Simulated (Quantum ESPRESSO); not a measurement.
# GaN/Ga(1-x)Al(x)N (10-10) interfaces, on the lattice of GaN, stepped through the share x of Al, part 6 of 10

Aim: how the results for GaN/Ga(1-x)Al(x)N (10-10) interfaces, on the lattice of GaN change with the share x of Al.

Quantum ESPRESSO 7.5; plane-wave DFT, LDA, GBRV ultrasoft pseudopotentials.

So far. Step 2 (Relaxing cell and ions of the reference):  The last row is no step: it is a fresh SCF in the final cell with a new plane-wave basis, +2 meV from the row before. Step 5 (Relaxing cell and ions, 0.25):  The last row is no step: it is a fresh SCF in the final cell with a new plane-wave basis, +3 meV from the row before.

## (11) Variable-cell relaxation, 0.5

System of this step: Ga(1-x)Al(x)N, x = 2/4, ordered (10-10) cell. The structure is trigonal, space group P3m1 (No. 156). The conventional cell has a = 3.154 Å, b = 3.154 Å, c = 5.142 Å, α = 90.00°, β = 90.00°, γ = 120.00°. Nearest to Al lie 4 N at 1.93 to 1.94 Å. Nearest to N lie 3 Ga at 1.93 Å and 1 Al at 1.94 Å. Nearest to Ga lie 4 N at 1.93 to 1.94 Å. Nearest to N lie 3 Al at 1.93 Å and 1 Ga at 1.94 Å. Farther neighbours and most contacts between anions are not listed.

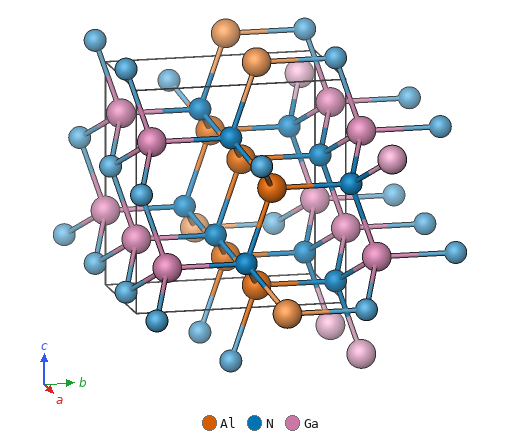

The cell of this step (aluminium orange, nitrogen blue, gallium pink). 2×1×1 cells are drawn. Some periodic images of atoms are drawn too.

m1.relax.in reads:

```
&control
  prefix = 'm1.relax'
  outdir = './out'
  pseudo_dir = './pseudo'
  nstep = 70
  forc_conv_thr = 0.0004
  calculation = 'vc-relax'
/
&system
  ibrav = 0
  nat = 8
  ntyp = 3
  ecutwfc = 48
  ecutrho = 240
  occupations = 'smearing'
  smearing = 'fd'
  degauss = 0.002
/
&electrons
  conv_thr = 1e-09
  mixing_beta = 0.4
  electron_maxstep = 120
/
&ions
/
&cell
  cell_dofree = 'z'
  press_conv_thr = 0.4
/
ATOMIC_SPECIES
  Al  26.9815  al_lda_v1.uspp.F.UPF
  N   14.0070  n_lda_v1.2.uspp.F.UPF
  Ga  69.7230  ga_lda_v1.4.uspp.F.UPF
CELL_PARAMETERS angstrom
  3.15391494600000 0.00000000000000 0.00000000000000
  0.00000000000000 5.14194925300000 0.00000000000000
  0.00000000000000 0.00000000000000 5.46271074000000
ATOMIC_POSITIONS crystal
  Al  0.500000000000 0.500000000000 0.166666666700
  N   0.500000000000 0.877000000000 0.166666666700
  Ga  0.000000000000 0.000000000000 0.333333333300
  N   0.000000000000 0.377000000000 0.333333333300
  Al  0.000000000000 0.500000000000 0.666666666700
  N   0.000000000000 0.877000000000 0.666666666700
  Ga  0.500000000000 0.000000000000 0.833333333300
  N   0.500000000000 0.377000000000 0.833333333300
K_POINTS automatic
  5 3 3 0 0 0
```

Started as:

```sh
$ OMP_NUM_THREADS=1 mpirun -n 4 pw.x -nk 2 -in m1.relax.in > m1.relax.out
```

Output:

```text
[banner, memory and clock lines left out]
Program PWSCF v.7.5 starts
[...]
Message from routine setup:
[...]
number of electrons       =        64.00
     number of Kohn-Sham states=           38
     kinetic-energy cutoff     =      48.0000  Ry
     charge density cutoff     =     240.0000  Ry
[...]
number of k points=    15  Fermi-Dirac smearing, width (Ry)=  0.0020
[...]
Dense  grid:    37573 G-vectors     FFT dimensions: (  30,  48,  54)
[...]
Starting wfcs are   48 randomized atomic wfcs
[...]
estimated scf accuracy    <       6.50163011 Ry
[...]
estimated scf accuracy    <       0.37046433 Ry
[...]
estimated scf accuracy    <       0.04222865 Ry
[...]
estimated scf accuracy    <       0.00623065 Ry
[...]
estimated scf accuracy    <       0.00125413 Ry
[...]
estimated scf accuracy    <       0.00012203 Ry
[...]
estimated scf accuracy    <       0.00002307 Ry
[...]
estimated scf accuracy    <       0.00000271 Ry
[...]
estimated scf accuracy    <       0.00000038 Ry
[...]
estimated scf accuracy    <       0.00000013 Ry
[...]
estimated scf accuracy    <       0.00000001 Ry
[...]
the Fermi energy is    10.3480 ev
!    total energy              =    -924.46483576 Ry
     estimated scf accuracy    <          2.4E-10 Ry
     smearing contrib. (-TS)   =       0.00000000 Ry
     internal energy E=F+TS    =    -924.46483576 Ry
[...]
one-electron contribution =    -837.74333712 Ry
     hartree contribution      =     451.76299167 Ry
     xc contribution           =    -125.91579858 Ry
     ewald contribution        =    -412.56869172 Ry
     convergence has been achieved in  12 iterations
[...]
Total force =     0.067648     Total SCF correction =     0.000036
[...]
estimated scf accuracy    <       0.00147606 Ry
[...]
estimated scf accuracy    <       0.00008032 Ry
[...]
estimated scf accuracy    <       0.00001675 Ry
[...]
estimated scf accuracy    <       0.00000117 Ry
[...]
estimated scf accuracy    <       0.00000016 Ry
[...]
estimated scf accuracy    <       0.00000002 Ry
[...]
estimated scf accuracy    <          1.0E-09 Ry
[...]
the Fermi energy is    10.6184 ev
!    total energy              =    -924.47011105 Ry
     estimated scf accuracy    <          1.1E-10 Ry
     smearing contrib. (-TS)   =       0.00000000 Ry
     internal energy E=F+TS    =    -924.47011105 Ry
[...]
one-electron contribution =    -833.63665556 Ry
     hartree contribution      =     450.02585790 Ry
     xc contribution           =    -125.97416460 Ry
     ewald contribution        =    -414.88514880 Ry
     convergence has been achieved in   8 iterations
[...]
Total force =     0.037104     Total SCF correction =     0.000064
[...]
estimated scf accuracy    <       0.00139669 Ry
[...]
estimated scf accuracy    <       0.00007263 Ry
[...]
estimated scf accuracy    <       0.00001474 Ry
[...]
estimated scf accuracy    <       0.00000135 Ry
[...]
estimated scf accuracy    <       0.00000015 Ry
[...]
estimated scf accuracy    <       0.00000002 Ry
[...]
estimated scf accuracy    <          1.8E-09 Ry
[...]
the Fermi energy is    10.8085 ev
!    total energy              =    -924.47178635 Ry
     estimated scf accuracy    <          3.5E-10 Ry
     smearing contrib. (-TS)   =      -0.00000000 Ry
     internal energy E=F+TS    =    -924.47178635 Ry
[...]
one-electron contribution =    -829.85805460 Ry
     hartree contribution      =     448.32573390 Ry
     xc contribution           =    -126.00905636 Ry
     ewald contribution        =    -416.93040928 Ry
     convergence has been achieved in   8 iterations
[...]
Total force =     0.009213     Total SCF correction =     0.000067
[...]
estimated scf accuracy    <       0.00001489 Ry
[...]
estimated scf accuracy    <       0.00000211 Ry
[...]
estimated scf accuracy    <       0.00000015 Ry
[...]
estimated scf accuracy    <       0.00000002 Ry
[...]
estimated scf accuracy    <          3.8E-09 Ry
[...]
estimated scf accuracy    <          1.1E-10 Ry
[...]
the Fermi energy is    10.8054 ev
!    total energy              =    -924.47184959 Ry
     estimated scf accuracy    <          2.1E-11 Ry
     smearing contrib. (-TS)   =      -0.00000000 Ry
     internal energy E=F+TS    =    -924.47184959 Ry
[...]
one-electron contribution =    -829.68090702 Ry
     hartree contribution      =     448.22798557 Ry
     xc contribution           =    -126.00725413 Ry
     ewald contribution        =    -417.01167401 Ry
     convergence has been achieved in   7 iterations
[...]
Total force =     0.004026     Total SCF correction =     0.000037
[...]
estimated scf accuracy    <       0.00000540 Ry
[...]
estimated scf accuracy    <       0.00000090 Ry
[...]
estimated scf accuracy    <       0.00000003 Ry
[...]
estimated scf accuracy    <          7.0E-09 Ry
[...]
estimated scf accuracy    <          2.5E-10 Ry
[...]
estimated scf accuracy    <          3.7E-11 Ry
[...]
the Fermi energy is    10.8076 ev
!    total energy              =    -924.47186487 Ry
     estimated scf accuracy    <          4.1E-12 Ry
     smearing contrib. (-TS)   =      -0.00000000 Ry
     internal energy E=F+TS    =    -924.47186487 Ry
[...]
one-electron contribution =    -829.67285698 Ry
     hartree contribution      =     448.22898612 Ry
     xc contribution           =    -126.00791765 Ry
     ewald contribution        =    -417.02007635 Ry
     convergence has been achieved in   7 iterations
[...]
Total force =     0.001483     Total SCF correction =     0.000024
[...]
estimated scf accuracy    <       0.00000147 Ry
[...]
estimated scf accuracy    <       0.00000019 Ry
[...]
estimated scf accuracy    <       0.00000002 Ry
[...]
estimated scf accuracy    <          2.2E-09 Ry
[...]
estimated scf accuracy    <          5.0E-10 Ry
[...]
estimated scf accuracy    <          1.4E-11 Ry
[...]
the Fermi energy is    10.8135 ev
!    total energy              =    -924.47186833 Ry
     estimated scf accuracy    <          2.0E-12 Ry
     smearing contrib. (-TS)   =      -0.00000000 Ry
     internal energy E=F+TS    =    -924.47186833 Ry
[...]
one-electron contribution =    -829.68046891 Ry
     hartree contribution      =     448.24389768 Ry
     xc contribution           =    -126.00972830 Ry
     ewald contribution        =    -417.02556880 Ry
     convergence has been achieved in   7 iterations
[...]
Total force =     0.001046     Total SCF correction =     0.000008
[...]
estimated scf accuracy    <       0.00000073 Ry
[...]
estimated scf accuracy    <       0.00000009 Ry
[...]
estimated scf accuracy    <       0.00000001 Ry
[...]
estimated scf accuracy    <          1.2E-09 Ry
[...]
estimated scf accuracy    <          2.6E-10 Ry
[...]
estimated scf accuracy    <          1.2E-11 Ry
[...]
the Fermi energy is    10.8178 ev
!    total energy              =    -924.47187083 Ry
     estimated scf accuracy    <          1.5E-12 Ry
     smearing contrib. (-TS)   =      -0.00000000 Ry
     internal energy E=F+TS    =    -924.47187083 Ry
[...]
one-electron contribution =    -829.68988929 Ry
     hartree contribution      =     448.25758218 Ry
     xc contribution           =    -126.01120994 Ry
     ewald contribution        =    -417.02835377 Ry
     convergence has been achieved in   7 iterations
[...]
Total force =     0.000905     Total SCF correction =     0.000006
[...]
estimated scf accuracy    <       0.00000038 Ry
[...]
estimated scf accuracy    <       0.00000006 Ry
[...]
estimated scf accuracy    <          6.0E-09 Ry
[...]
estimated scf accuracy    <          8.1E-10 Ry
[...]
estimated scf accuracy    <          1.3E-10 Ry
[...]
the Fermi energy is    10.8193 ev
!    total energy              =    -924.47187304 Ry
     estimated scf accuracy    <          4.2E-12 Ry
     smearing contrib. (-TS)   =      -0.00000000 Ry
     internal energy E=F+TS    =    -924.47187304 Ry
[...]
one-electron contribution =    -829.69381429 Ry
     hartree contribution      =     448.26418293 Ry
     xc contribution           =    -126.01197535 Ry
     ewald contribution        =    -417.03026633 Ry
     convergence has been achieved in   6 iterations
[...]
Total force =     0.000790     Total SCF correction =     0.000006
[...]
estimated scf accuracy    <       0.00000058 Ry
[...]
estimated scf accuracy    <       0.00000011 Ry
[...]
estimated scf accuracy    <          4.7E-09 Ry
[...]
estimated scf accuracy    <          9.1E-10 Ry
[...]
estimated scf accuracy    <          2.4E-11 Ry
[...]
the Fermi energy is    10.8187 ev
!    total energy              =    -924.47187569 Ry
     estimated scf accuracy    <          5.2E-12 Ry
     smearing contrib. (-TS)   =      -0.00000000 Ry
     internal energy E=F+TS    =    -924.47187569 Ry
[...]
one-electron contribution =    -829.69468902 Ry
     hartree contribution      =     448.26639539 Ry
     xc contribution           =    -126.01226685 Ry
     ewald contribution        =    -417.03131521 Ry
     convergence has been achieved in   6 iterations
[...]
Total force =     0.000627     Total SCF correction =     0.000006
[...]
estimated scf accuracy    <       0.00000111 Ry
[...]
estimated scf accuracy    <       0.00000021 Ry
[...]
estimated scf accuracy    <          8.7E-09 Ry
[...]
estimated scf accuracy    <          1.9E-09 Ry
[...]
estimated scf accuracy    <          6.8E-11 Ry
[...]
```

It took 2.1 min on 4 MPI ranks of Arm Neoverse V1, shared host; peak memory 0.38 GiB; 8.3 min of CPU time.

Step by step:

```
step  energy less that of the first step (eV)  largest force (eV/Å)  volume (Å³)
   1                                   0.0000                0.8888        88.59
   2                                  -0.0718                0.5072        87.64
   3                                  -0.0946                0.0972        87.03
   4                                  -0.0954                0.0501        87.05
   5                                  -0.0956                0.0190        87.03
   6                                  -0.0957                0.0122        87.01
   7                                  -0.0957                0.0110        86.98
   8                                  -0.0957                0.0086        86.97
   9                                  -0.0958                0.0081        86.97
  10                                  -0.0958                0.0051        86.97
  11                                  -0.0958                0.0018        86.98
  12                                  -0.0924                0.0019        86.98
```

```
     cell as run  before  after  change
           a (Å)   3.154  3.154  +0.0 %
           b (Å)   5.142  5.142  +0.0 %
           c (Å)   5.463  5.364  -1.8 %
volume (Å³/atom)   11.07  10.87  -1.8 %
```

The atoms that moved most (Å, as changes of fractional coordinates times the final cell):

```
atom     dx      dy      dz  length
  N2  0.000  -0.039   0.010   0.040
  N6  0.000  -0.039   0.010   0.040
  N8  0.000   0.033  -0.010   0.035
  N4  0.000   0.033  -0.010   0.035
 Ga7  0.000   0.008  -0.003   0.009
 Ga3  0.000   0.008  -0.003   0.009
```

 The last row is no step: it is a fresh SCF in the final cell with a new plane-wave basis, +3 meV from the row before.

Numbers from this step:

- free energy: -12578.0772 eV
- Fermi energy: 10.68 eV

## (12) SCF with pw.x, 0.5

m1.bulk.in reads:

```
&control
  prefix = 'm1.bulk'
  outdir = './out'
  pseudo_dir = './pseudo'
  calculation = 'scf'
  tprnfor = .true.
/
&system
  ibrav = 0
  nat = 8
  ntyp = 3
  ecutwfc = 40
  ecutrho = 200
  occupations = 'smearing'
  smearing = 'fd'
  degauss = 0.002
  nbnd = 36
/
&electrons
  conv_thr = 1e-09
  mixing_beta = 0.4
  electron_maxstep = 120
/
ATOMIC_SPECIES
  Al  26.9815  al_lda_v1.uspp.F.UPF
  N   14.0070  n_lda_v1.2.uspp.F.UPF
  Ga  69.7230  ga_lda_v1.4.uspp.F.UPF
CELL_PARAMETERS angstrom
  3.15391494600000 0.00000000000000 0.00000000000000
  0.00000000000000 5.14194925300000 0.00000000000000
  0.00000000000000 0.00000000000000 5.36356507200000
ATOMIC_POSITIONS crystal
  Al  0.500000000000 0.499430363300 0.167118061700
  N   0.500000000000 0.869459750800 0.168565305900
  Ga  0.000000000000 0.001633758700 0.332759529200
  N   0.000000000000 0.383476102500 0.331557103800
  Al  0.000000000000 0.499430378900 0.667118059600
  N   0.000000000000 0.869459767900 0.668565304700
  Ga  0.500000000000 0.001633763700 0.832759532600
  N   0.500000000000 0.383476114100 0.831557102700
K_POINTS automatic
  10 6 6 0 0 0
```

Started as:

```sh
$ OMP_NUM_THREADS=1 mpirun -n 4 pw.x -nk 4 -in m1.bulk.in > m1.bulk.out
```

Output:

```text
[banner, memory and clock lines left out]
Program PWSCF v.7.5 starts
[...]
Message from routine setup:
[...]
number of electrons       =        64.00
     number of Kohn-Sham states=           36
     kinetic-energy cutoff     =      40.0000  Ry
     charge density cutoff     =     200.0000  Ry
[...]
number of k points=   120  Fermi-Dirac smearing, width (Ry)=  0.0020
[...]
Dense  grid:    28129 G-vectors     FFT dimensions: (  27,  45,  45)
[...]
Starting wfcs are   48 randomized atomic wfcs
[...]
estimated scf accuracy    <       6.49926630 Ry
[...]
estimated scf accuracy    <       0.37285236 Ry
[...]
estimated scf accuracy    <       0.04189578 Ry
[...]
estimated scf accuracy    <       0.00637251 Ry
[...]
estimated scf accuracy    <       0.00089192 Ry
[...]
estimated scf accuracy    <       0.00009916 Ry
[...]
estimated scf accuracy    <       0.00001606 Ry
[...]
estimated scf accuracy    <       0.00000508 Ry
[...]
estimated scf accuracy    <       0.00000040 Ry
[...]
estimated scf accuracy    <       0.00000014 Ry
[...]
estimated scf accuracy    <          1.6E-09 Ry
[...]
the Fermi energy is    10.8677 ev
!    total energy              =    -924.46728537 Ry
     estimated scf accuracy    <          3.0E-10 Ry
     smearing contrib. (-TS)   =      -0.00000000 Ry
     internal energy E=F+TS    =    -924.46728537 Ry
[...]
one-electron contribution =    -829.68506064 Ry
     hartree contribution      =     448.26107722 Ry
     xc contribution           =    -126.01193916 Ry
     ewald contribution        =    -417.03136279 Ry
     convergence has been achieved in  12 iterations
[...]
Total force =     0.000230     Total SCF correction =     0.000040
[...]
```

It took 62 s on 4 MPI ranks; peak memory 0.49 GiB.

Read from the output:

```
free energy                          : -12578.0182 eV
Fermi energy                         : 10.87 eV
valence top, on the run's zero       : 8.979 eV
conduction bottom, on the run's zero : 11.78 eV
gap by band count                    : 2.801 eV
```

(Continued in part 7 of 10.)

[Logs are printed without paths, hosts, clocks, repeated set-up lines and the standing remarks that a program may print on its own settings, such as how far it seeks lower states.]

[Hosts, paths, dates, database ids (printed as entryN), source tags and the programs' standing remarks are cut or masked in the printed files.]

[Maps of the electrostatic potential energy from the unnamed code leave out the sawtooth potential of an applied field or a dipole correction, so their vacuum need not be flat; planar profiles and work functions include it.]
